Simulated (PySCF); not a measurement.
C₅H₉FOSi (SMILES FC[SiH2]O[C@]12C[C@H]1C2)

```yaml
atoms:
  - { symbol: F, position_ang: [1.7842, -1.5778, -0.4701] }
  - { symbol: C, position_ang: [2.2143, -0.3561, -0.9630] }
  - { symbol: Si, position_ang: [1.6434, 1.0771, 0.1877] }
  - { symbol: O, position_ang: [0.0391, 1.2969, 0.1393] }
  - { symbol: C, position_ang: [-1.0085, 0.4681, 0.3660] }
  - { symbol: C, position_ang: [-1.2006, -0.6658, 1.3168] }
  - { symbol: C, position_ang: [-1.4452, -0.8567, -0.1538] }
  - { symbol: C, position_ang: [-2.3147, 0.3551, -0.3468] }
  - { symbol: H, position_ang: [3.3010, -0.4291, -1.0453] }
  - { symbol: H, position_ang: [1.7999, -0.2766, -1.9722] }
  - { symbol: H, position_ang: [2.1082, 0.7472, 1.5348] }
  - { symbol: H, position_ang: [2.0851, 2.3461, -0.3667] }
  - { symbol: H, position_ang: [-2.0443, -0.6509, 1.9993] }
  - { symbol: H, position_ang: [-0.3066, -1.1174, 1.7294] }
  - { symbol: H, position_ang: [-1.0524, -1.5691, -0.8446] }
  - { symbol: H, position_ang: [-3.2351, 0.4443, 0.2216] }
  - { symbol: H, position_ang: [-2.3748, 0.7768, -1.3423] }
```

Geometry: GFN2-xTB.

The calculation used PySCF, CAM-B3LYP/def2-SVPD, SCF density, gas phase.

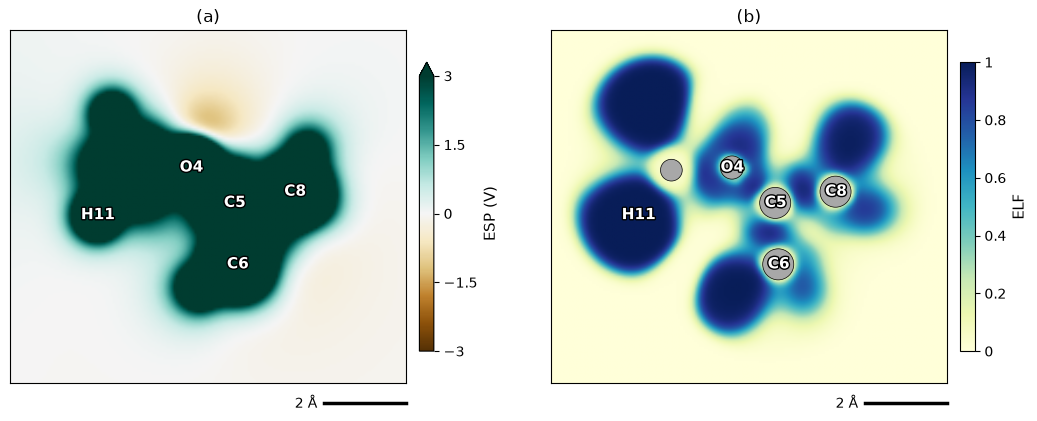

Figure 1. (a) electrostatic potential; (b) ELF on the plane of atoms O4, C5 and C6. Grey discs cover the atomic cores in the ELF map.

Describe what can be read from this map.

Answer.
- Atoms in the plane: O, C and H.
- C–O (1.35 Å): the ELF peaks at about 0.90 between the atoms; a shared but strongly polarised pair.
- C–C (1.49 Å): the ELF peaks at about 0.90 between the atoms (localised, covalent bonding).
- The ELF also peaks beside O4, away from the bonds: lone-pair regions.
- In this plane, outside the dense part of the molecule, the potential is most negative (−1.2 V) near O4.

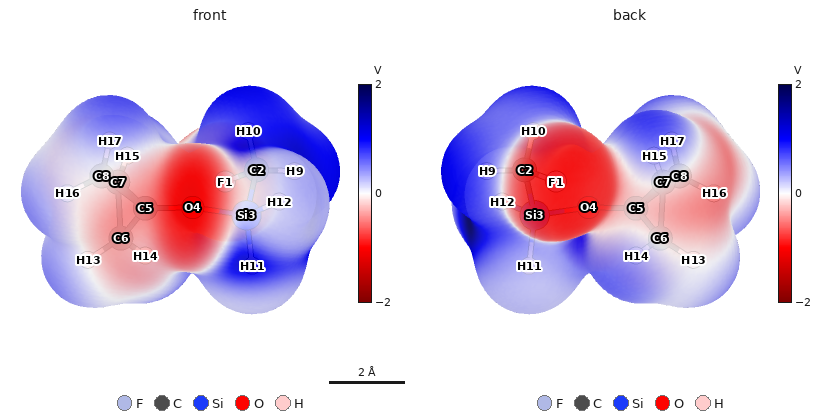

Figure 2. The electrostatic potential painted on the density surface at 0.002 e/bohr³, seen from the front and from behind; the colour scale runs from red (negative) to blue (positive).

Where is the surface potential most negative and most positive?

Answer. The most negative region (about −1.0 V) lies over O4, the most positive (about +1.7 V) over Si3. O4 is a likely acceptor of a hydrogen bond.

The TDDFT CAM-B3LYP/def2-SVPD run behind this (17 atoms in its input) took 2.2 min on one thread of Arm Neoverse N1, with a peak memory of 1.1 GiB. The host was shared with other jobs, which can slow a run.
